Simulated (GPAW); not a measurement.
# Settings that the conductance of H2 in line between two K chains needs

Aim: the cheapest settings that leave the conductance of H2 in line between two K chains unchanged.

Method: GPAW LCAO, PAW setups; Landauer transmission from Green's functions with principal layers (ASE), zero bias, in GPAW 26.7.0.

## Step 1: The starting structure

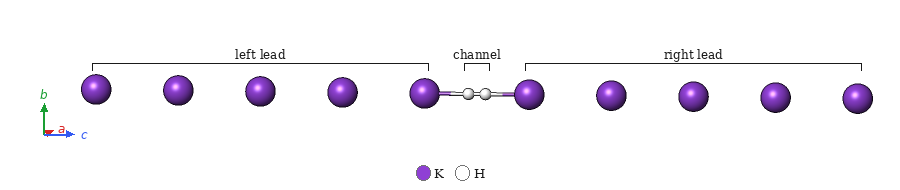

The starting structure, seen from the side, with the c axis across the page (potassium purple, hydrogen white).

The cell holds 12 atoms: 10 K and 2 H. Its edges and angles: a = 9.000 Å, b = 9.000 Å, c = 42.122 Å, α = 90.0°, β = 90.0°, γ = 90.0°. Regions: left lead, 5 atoms (5 K); channel, 2 atoms (2 H); right lead, 5 atoms (5 K). Vacuum lies along a and b. The structure is stacked along c, and the current runs across the ab planes.

## Step 2: Base settings

All settings start at ordinary values; they are then varied in turn, with meshes following the cell where its length changes.

The input, run.py:

```python
import json
import numpy as np
from ase import Atoms
from ase.transport.calculators import TransportCalculator
from gpaw import GPAW, FermiDirac
from gpaw.lcao.tools import get_lcao_hamiltonian
from scipy.linalg import eigh

# The junction with lead layers at both ends, along the third cell vector
device = Atoms(
    ['K', 'K', 'K', 'K', 'K', 'H', 'H', 'K', 'K', 'K', 'K', 'K'],
    positions=[
        [4.50000, 4.50000, 2.05000],
        [4.50000, 4.50000, 6.15000],
        [4.50000, 4.50000, 10.25000],
        [4.50000, 4.50000, 14.35000],
        [4.50000, 4.50000, 18.45000],
        [4.50000, 4.50000, 20.63580],
        [4.50000, 4.50000, 21.48580],
        [4.50000, 4.50000, 23.67160],
        [4.50000, 4.50000, 27.77160],
        [4.50000, 4.50000, 31.87160],
        [4.50000, 4.50000, 35.97160],
        [4.50000, 4.50000, 40.07160]],
    cell=[[9.0, 0.0, 0.0], [0.0, 9.0, 0.0], [0.0, 0.0, 42.1216]],
    pbc=True)

# One principal layer of the lead: the first 3 atoms of the device
lead = Atoms(
    ['K', 'K', 'K'],
    positions=[
        [4.50000, 4.50000, 2.05000],
        [4.50000, 4.50000, 6.15000],
        [4.50000, 4.50000, 10.25000]],
    cell=[[9.0, 0.0, 0.0], [0.0, 9.0, 0.0], [0.0, 0.0, 12.3]],
    pbc=True)

settings = dict(mode='lcao', basis='szp(dzp)', xc='LDA', h=0.2,
                occupations=FermiDirac(0.1), maxiter=250,
                mixer=dict(beta=0.1, nmaxold=8, weight=100.0),
                convergence=dict(density=0.0001))
energies = np.arange(-2, 2 + 1e-9, 0.05)
eta = 0.0001
n1, n2 = 1, 1
# k and -k transmit alike, so half of the mesh across the current serves
mesh = [(i, j) for i in range(n1) for j in range(n2) if (i, j) <= (-i % n1, -j % n2)]
weights = np.array([1 if (i, j) == (-i % n1, -j % n2) else 2 for i, j in mesh]) / (n1 * n2)

# [... helper functions left out ...]
fermi_lead = ground_state(lead, (1, 1, 9), 'lead.txt')
fermi_device = ground_state(device, (1, 1, 2), 'device.txt')
# [... loop over the mesh left out, but for ...]
        # Shift the lead onto the potential of the device's first layer
        shift = ((H[:, 0, 0] - H0[:, 0, 0]) / S0[0, 0]).real.mean()
# [...]
kT = 8.617333e-5 * 500
bias = [0.1, 0.2, 0.5, 1.0, 1.5, 2.0]
# [... integrals and printing left out ...]
```

On the command line:

```console
$ OMP_NUM_THREADS=1 OPENBLAS_NUM_THREADS=2 python run.py
```

The log of the run:

```text
basis functions: device 118, principal layer 33
Fermi level: lead -1.8850 eV, device -1.8164 eV; lead shifted by 0.0030 eV
largest coupling past the next layer 3.39e-07 eV, largest misfit of the first layer 0.017 eV
  E-E_F (eV)   T (one spin)  [channel counts left out]
    -2.000    8.3878e-12
    -1.950    8.1356e-12
    -1.900    7.8850e-12
    -1.850    7.6360e-12
    -1.800    7.3887e-12
    -1.750    7.1432e-12
    -1.700    6.8996e-12
    -1.650    6.6580e-12
    -1.600    6.4185e-12
    -1.550    6.1812e-12
    -1.500    5.9462e-12
    -1.450    5.7138e-12
    -1.400    5.4840e-12
    -1.350    5.2570e-12
    -1.300    5.0331e-12
    -1.250    4.8125e-12
[...]
1.650    1.0769e-05
     1.700    1.5012e+00
     1.750    1.8152e+00
     1.800    1.9431e+00
     1.850    1.9861e+00
     1.900    1.9909e+00
     1.950    1.9786e+00
     2.000    1.9611e+00
conductance at 500 K: 0.43761 G0 a cell; thermopower 13.02 uV/K
current from the zero-bias T(E) at 0.1 V: 3.3845 uA
current from the zero-bias T(E) at 0.2 V: 6.7333 uA
current from the zero-bias T(E) at 0.5 V: 16.277 uA
current from the zero-bias T(E) at 1.0 V: 29.921 uA
current from the zero-bias T(E) at 1.5 V: 37.332 uA
current from the zero-bias T(E) at 2.0 V: 41.273 uA
```

Elapsed: 2.5 min, on 2 threads of Intel Xeon Platinum 8259CL at 2.50GHz (Skylake/Cascade Lake), shared host; peak memory 1.4 GiB.

Numbers from this step:

* conductance: 0.4376 G₀
* thermopower: 13.02 μV/K
* largest coupling past the next principal layer: 3.39e-7 eV
* largest misfit of the first principal layer: 0.01747 eV
* shift that aligns the lead: 0.002956 eV
* basis functions of the junction: 118
* basis functions of a principal layer: 33
* transmission at the Fermi level (one spin): 0.4441

One spin. The transmission, zone mean by energy, zero at the Fermi level:

```csv
energy (eV),"transmission, zone mean"
-2.0000,8.4e-12
-1.7500,7.1e-12
-1.5000,5.9e-12
-1.2500,4.8e-12
-1.0000,3.8e-12
-0.7500,3.1e-12
-0.5000,0.415
-0.2500,0.478
-0.1500,0.492
0.0000,0.444
0.2500,0.301
0.5000,0.235
0.7500,0.211
1.0000,0.193
1.2500,0.185
1.5000,0.205
1.7500,1.82
2.0000,1.96
```

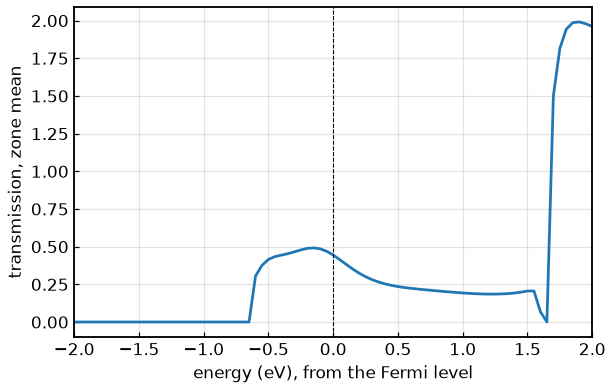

Transmission, zone mean, plotted against energy.

Not self-consistent under bias; the bias window is split evenly. Table of current through one cell, from the zero-bias transmission by bias:

```csv
bias (V),"current through one cell, from the zero-bias transmission (μA)"
0.100,3.38
0.200,6.73
0.500,16.3
1.000,29.9
1.500,37.3
2.000,41.3
```

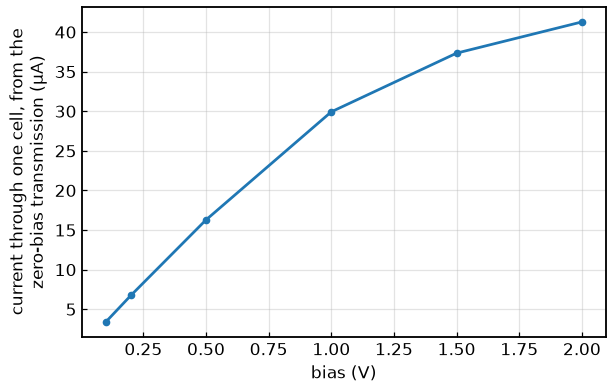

Current through one cell, from the zero-bias transmission against bias.

Couplings past the next layer reach 3.4e-7 eV, small enough to drop; the matrix elements of the cell's first layer differ from the bulk lead's by up to 0.017 eV. That layer keeps its own values in the calculation, and only beyond it is the lead taken as perfect. The Fermi levels of lead and junction count from different zeros of potential, one for each periodic cell; with both set to zero, the small remaining shift is what aligns them. By hand: G = 0.4376 × 77.48 μS = 33.9 μS, a resistance of 29.5 kΩ; at 0.1 V a linear junction would pass 3.39 μA, and the integral over the bias window gives 3.38 μA. Mott's formula, S = -(π²/3)(k_B²T/e) d ln T/dE, has the prefactor 12.2 μV/K·eV at 500 K; T = 0.4689 at -0.05 eV and 0.4141 at 0.05 eV give a slope of -1.24 per eV and S = 15.2 μV/K, beside 13.0 μV/K from the thermal integral, which interpolates the same grid.

## Step 3: Varying the k-points along the lead: lead_nz = 2

The lead's own mesh along the current sets its density and potential; where the lead is aligned to the junction's end layer, a rigid shift drops out.

Edit run.py of step 2 so:

```diff
@@ -49,3 +49,3 @@
 # [... helper functions left out ...]
-fermi_lead = ground_state(lead, (1, 1, 9), 'lead.txt')
+fermi_lead = ground_state(lead, (1, 1, 2), 'lead.txt')
 fermi_device = ground_state(device, (1, 1, 2), 'device.txt')
```

The log of the run:

```text
basis functions: device 118, principal layer 33
Fermi level: lead -1.8314 eV, device -1.8164 eV; lead shifted by 0.0505 eV
largest coupling past the next layer 3.39e-07 eV, largest misfit of the first layer 0.017 eV
  E-E_F (eV)   T (one spin)  channels
    -2.000    7.6634e-12    0.0000
    -1.950    7.4294e-12    0.0000
    -1.900    7.1969e-12    0.0000
    -1.850    6.9661e-12    0.0000
    -1.800    6.7370e-12    0.0000
    -1.750    6.5096e-12    0.0000
    -1.700    6.2842e-12    0.0000
    -1.650    6.0608e-12    0.0000
    -1.600    5.8394e-12    0.0000
    -1.550    5.6202e-12    0.0000
    -1.500    5.4033e-12    0.0000
    -1.450    5.1889e-12    0.0000
    -1.400    4.9769e-12    0.0000
    -1.350    4.7677e-12    0.0000
    -1.300    4.5614e-12    0.0000
    -1.250    4.3581e-12    0.0000
[...]
1.650    4.2168e-03    2.0000
     1.700    1.4765e+00    2.0000
     1.750    1.8379e+00    2.0000
     1.800    1.9468e+00    2.0000
     1.850    1.9843e+00    2.0000
     1.900    1.9917e+00    2.0000
     1.950    1.9799e+00    2.0000
     2.000    1.9600e+00    3.0000
conductance at 500 K: 0.43687 G0 a cell; thermopower 12.9 uV/K
current from the zero-bias T(E) at 0.1 V: 3.3791 uA
current from the zero-bias T(E) at 0.2 V: 6.7242 uA
current from the zero-bias T(E) at 0.5 V: 16.275 uA
current from the zero-bias T(E) at 1.0 V: 29.921 uA
current from the zero-bias T(E) at 1.5 V: 37.326 uA
current from the zero-bias T(E) at 2.0 V: 41.275 uA
```

It took 95 s on 2 threads; peak memory 1.4 GiB.

This step gave:

```yaml
conductance: 0.4369 G₀
thermopower: 12.90 μV/K
shift_that_aligns_the_lead: 0.05055 eV
transmission_at_the_fermi_level_one_spin: 0.4430
open_channels_of_the_lead_at_the_fermi_level_one_spin: 1
```

One spin. Transmission, zone mean against energy, zero at the Fermi level:

```csv
energy (eV),"transmission, zone mean"
-2.000,7.7e-12
-1.800,6.7e-12
-1.600,5.8e-12
-1.400,5.0e-12
-1.200,4.2e-12
-1.000,3.4e-12
-0.800,2.7e-12
-0.600,0.291
-0.400,0.442
-0.200,0.489
-0.150,0.491
0.000,0.443
0.200,0.325
0.400,0.253
0.600,0.223
0.800,0.207
1.000,0.193
1.200,0.185
1.400,0.191
1.600,0.0198
1.800,1.95
2.000,1.96
```

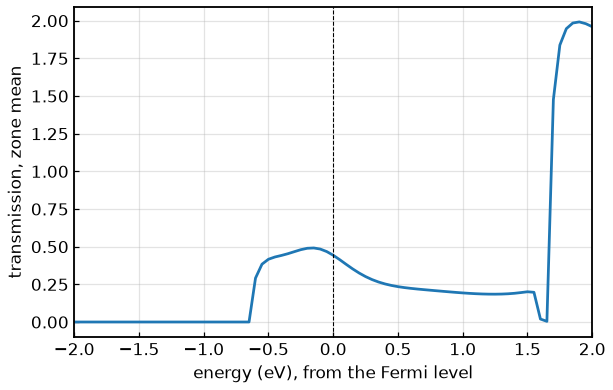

Transmission, zone mean against energy.

Crossings of the lead's bands, unfolded to its shortest repeat. Table of open channels, zone mean by energy, zero at the Fermi level:

```csv
energy (eV),"open channels, zone mean"
-0.7500,0
-0.5000,1
-0.2500,1
0.0000,1
0.2500,1
0.5000,1
0.7500,1
1.0000,1
1.2500,1
1.5000,1
1.7500,2
2.0000,3
```

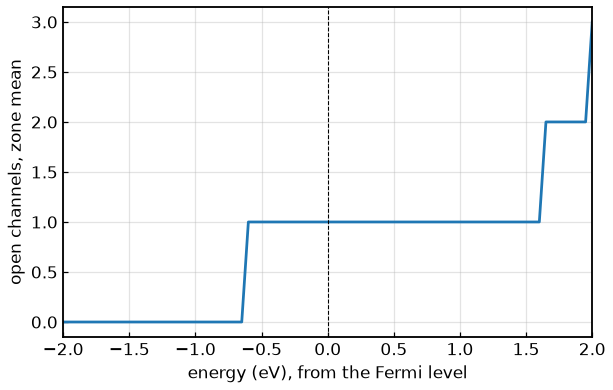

Open channels, zone mean, plotted against energy.

Not self-consistent under bias; the bias window is split evenly. Current through one cell, from the zero-bias transmission against bias:

```csv
bias (V),"current through one cell, from the zero-bias transmission (μA)"
0.100,3.38
0.200,6.72
0.500,16.3
1.000,29.9
1.500,37.3
2.000,41.3
```

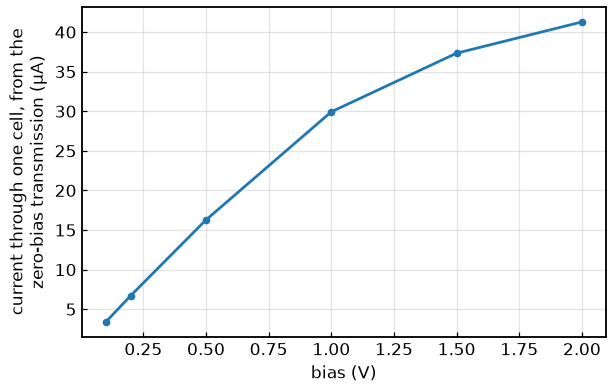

Current through one cell, from the zero-bias transmission against bias.

The conductance equals that of the base run to 0.2 %.

## Step 4: K-points along the lead: lead_nz = 4

Edit run.py of step 3 so:

```diff
@@ -49,3 +49,3 @@
 # [... helper functions left out ...]
-fermi_lead = ground_state(lead, (1, 1, 2), 'lead.txt')
+fermi_lead = ground_state(lead, (1, 1, 4), 'lead.txt')
 fermi_device = ground_state(device, (1, 1, 2), 'device.txt')
```

The log of the run:

```text
basis functions: device 118, principal layer 33
Fermi level: lead -1.8898 eV, device -1.8164 eV; lead shifted by -0.0021 eV
largest coupling past the next layer 3.39e-07 eV, largest misfit of the first layer 0.017 eV
  E-E_F (eV)   T (one spin)  [channel counts left out]
    -2.000    8.3223e-12
    -1.950    8.0718e-12
    -1.900    7.8228e-12
    -1.850    7.5754e-12
    -1.800    7.3297e-12
    -1.750    7.0858e-12
    -1.700    6.8439e-12
    -1.650    6.6039e-12
    -1.600    6.3660e-12
    -1.550    6.1303e-12
    -1.500    5.8970e-12
    -1.450    5.6662e-12
    -1.400    5.4380e-12
    -1.350    5.2126e-12
    -1.300    4.9902e-12
    -1.250    4.7712e-12
[...]
1.650    1.1561e-05
     1.700    1.4994e+00
     1.750    1.8169e+00
     1.800    1.9434e+00
     1.850    1.9860e+00
     1.900    1.9910e+00
     1.950    1.9787e+00
     2.000    1.9610e+00
conductance at 500 K: 0.43755 G0 a cell; thermopower 13.01 uV/K
current from the zero-bias T(E) at 0.1 V: 3.3841 uA
current from the zero-bias T(E) at 0.2 V: 6.7326 uA
current from the zero-bias T(E) at 0.5 V: 16.277 uA
current from the zero-bias T(E) at 1.0 V: 29.921 uA
current from the zero-bias T(E) at 1.5 V: 37.332 uA
current from the zero-bias T(E) at 2.0 V: 41.273 uA
```

Run time: 2.2 min. Hardware: 2 threads; peak memory 1.4 GiB.

Numbers from this step:

```yaml
conductance: 0.4375 G₀
thermopower: 13.01 μV/K
shift_that_aligns_the_lead: -0.002108 eV
transmission_at_the_fermi_level_one_spin: 0.4440
```

One spin. Table of transmission, zone mean by energy, zero at the Fermi level:

```csv
energy (eV),"transmission, zone mean"
-2.0000,8.3e-12
-1.7500,7.1e-12
-1.5000,5.9e-12
-1.2500,4.8e-12
-1.0000,3.7e-12
-0.7500,3.1e-12
-0.5000,0.415
-0.2500,0.478
-0.1500,0.492
0.0000,0.444
0.2500,0.301
0.5000,0.235
0.7500,0.211
1.0000,0.193
1.2500,0.185
1.5000,0.205
1.7500,1.82
2.0000,1.96
```

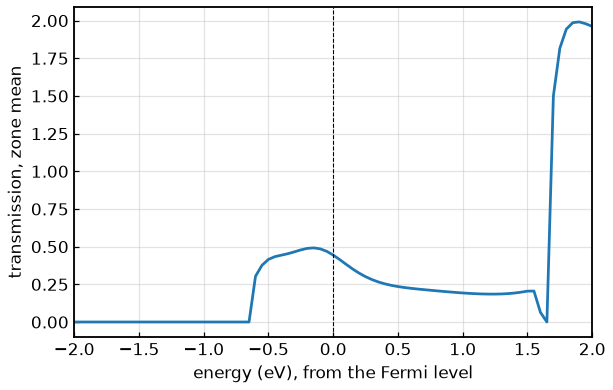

Transmission, zone mean, plotted against energy.

Not self-consistent under bias; the bias window is split evenly. Current through one cell, from the zero-bias transmission against bias:

```csv
bias (V),"current through one cell, from the zero-bias transmission (μA)"
0.100,3.38
0.200,6.73
0.500,16.3
1.000,29.9
1.500,37.3
2.000,41.3
```

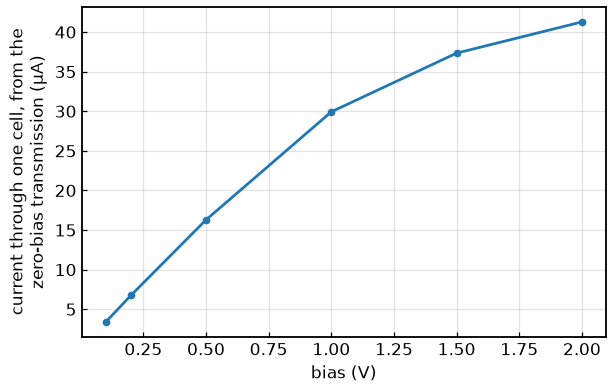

Current through one cell, from the zero-bias transmission against bias.

The conductance equals that of the base run to 0.2 %.

## Step 5: K-points along the lead: lead_nz = 8

Edit run.py of step 4 so:

```diff
@@ -49,3 +49,3 @@
 # [... helper functions left out ...]
-fermi_lead = ground_state(lead, (1, 1, 4), 'lead.txt')
+fermi_lead = ground_state(lead, (1, 1, 8), 'lead.txt')
 fermi_device = ground_state(device, (1, 1, 2), 'device.txt')
```

The log of the run:

```text
basis functions: device 118, principal layer 33
Fermi level: lead -1.8851 eV, device -1.8164 eV; lead shifted by 0.0028 eV
largest coupling past the next layer 3.39e-07 eV, largest misfit of the first layer 0.017 eV
  E-E_F (eV)   T (one spin)  [channel counts left out]
    -2.000    8.3875e-12
    -1.950    8.1354e-12
    -1.900    7.8848e-12
[...]
1.950    1.9786e+00
     2.000    1.9611e+00
conductance at 500 K: 0.43761 G0 a cell; thermopower 13.02 uV/K
current from the zero-bias T(E) at 0.1 V: 3.3845 uA
current from the zero-bias T(E) at 0.2 V: 6.7333 uA
current from the zero-bias T(E) at 0.5 V: 16.277 uA
current from the zero-bias T(E) at 1.0 V: 29.921 uA
current from the zero-bias T(E) at 1.5 V: 37.332 uA
current from the zero-bias T(E) at 2.0 V: 41.273 uA
```

Run time: 2.5 min. Hardware: 2 threads; peak memory 1.4 GiB.

The conductance equals that of the base run to 0.2 %.

## Step 6: Varying the k-points along the lead: lead_nz = 30

Edit run.py of step 5 so:

```diff
@@ -49,3 +49,3 @@
 # [... helper functions left out ...]
-fermi_lead = ground_state(lead, (1, 1, 8), 'lead.txt')
+fermi_lead = ground_state(lead, (1, 1, 30), 'lead.txt')
 fermi_device = ground_state(device, (1, 1, 2), 'device.txt')
```

The log of the run:

```text
basis functions: device 118, principal layer 33
Fermi level: lead -1.8850 eV, device -1.8164 eV; lead shifted by 0.0030 eV
largest coupling past the next layer 3.39e-07 eV, largest misfit of the first layer 0.017 eV
  E-E_F (eV)   T (one spin)  [channel counts left out]
    -2.000    8.3879e-12
    -1.950    8.1358e-12
    -1.900    7.8852e-12
[...]
1.950    1.9786e+00
     2.000    1.9611e+00
conductance at 500 K: 0.43761 G0 a cell; thermopower 13.02 uV/K
current from the zero-bias T(E) at 0.1 V: 3.3845 uA
current from the zero-bias T(E) at 0.2 V: 6.7333 uA
current from the zero-bias T(E) at 0.5 V: 16.277 uA
current from the zero-bias T(E) at 1.0 V: 29.921 uA
current from the zero-bias T(E) at 1.5 V: 37.332 uA
current from the zero-bias T(E) at 2.0 V: 41.273 uA
```

Elapsed: 3.1 min, on 2 threads; peak memory 1.4 GiB.

The conductance equals that of the base run to 0.2 %.

## Step 7: Convergence in the k-points along the lead

The runs and the base run on one axis.

This step: convergence of the conductance (GPAW 26.7.0).

The conductance stays at 0.437 G₀ for k-points along the lead from 2 to 30.

(Part 1 of 4 ends here.)

[Logs are printed without paths, hosts, clocks, repeated set-up lines and the standing remarks that a program may print on its own settings, such as how far it seeks lower states.]

[Hosts, paths, dates, database ids (printed as entryN), source tags and the programs' standing remarks are cut or masked in the printed files.]
